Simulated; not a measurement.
# How bonds meet in amorphous 84HfO₂–16La₂O₃ (mol %)

Amorphous 84HfO₂–16La₂O₃ (mol %) at 8.22 g/cm³. 83 atoms were melted at 5000 K with the pair potential of Pedone and co-workers (2006) and cooled to 300 K at 50 K/ps; then Hf took the place of Zr and La took the place of Nd. After that cell and atoms were relaxed with PBE, which took the density from 7.64 to 8.22 g/cm³.

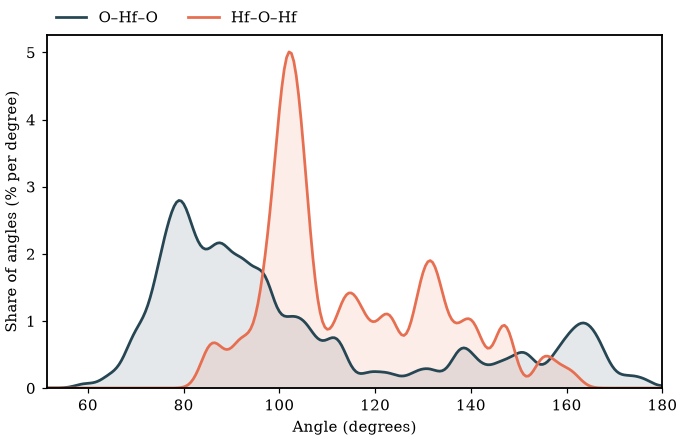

The O–Hf–O angles average 103.6° with a standard deviation of 30.0°; 17 of the 21 Hf atoms have six neighbours, 2 seven, 1 five and 1 eight, counted to 2.8 Å. The Hf–O–Hf angles average 114.9° with a standard deviation of 18.3°. The curves are smoothed by 2°.

Unless a measurement is named, the values are calculated.

The run (cell relaxation, PBE, La8Hf21O54, 83 atoms, k-mesh 1×1×1, cutoff 420 eV) took 5.8 min on 4 threads of Arm Neoverse V1, shared host.
